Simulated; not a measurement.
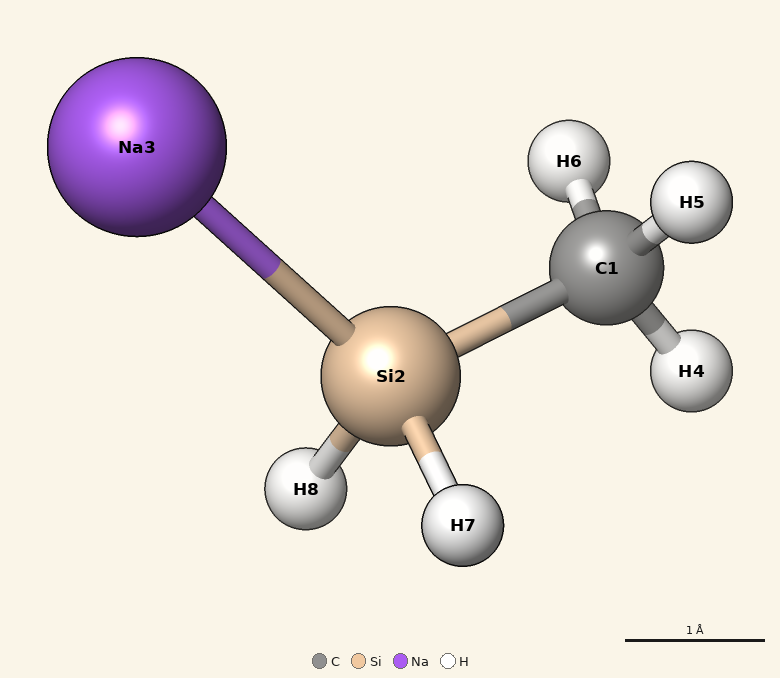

Source: calculation with the program.

Orthographic view with a scale bar. Geometry: moved along internal coordinates away from the minimum.

Give an XYZ file in the frame of the picture: x to the right, y up, z towards the viewer, origin at the mean of the atomic positions.

```xyz
8
CH5NaSi
C    0.90   0.36  -0.46
Si  -0.66  -0.42   0.31
Na  -2.49   1.23   1.55
H    1.52  -0.39  -0.97
H    1.52   0.83   0.31
H    0.63   1.13  -1.18
H   -0.14  -1.50   1.23
H   -1.27  -1.24  -0.80
```

Run time: the run behind this (8 atoms in its input) took 2.6 s of wall time on 2 threads (processor not recorded). The program was a development build.
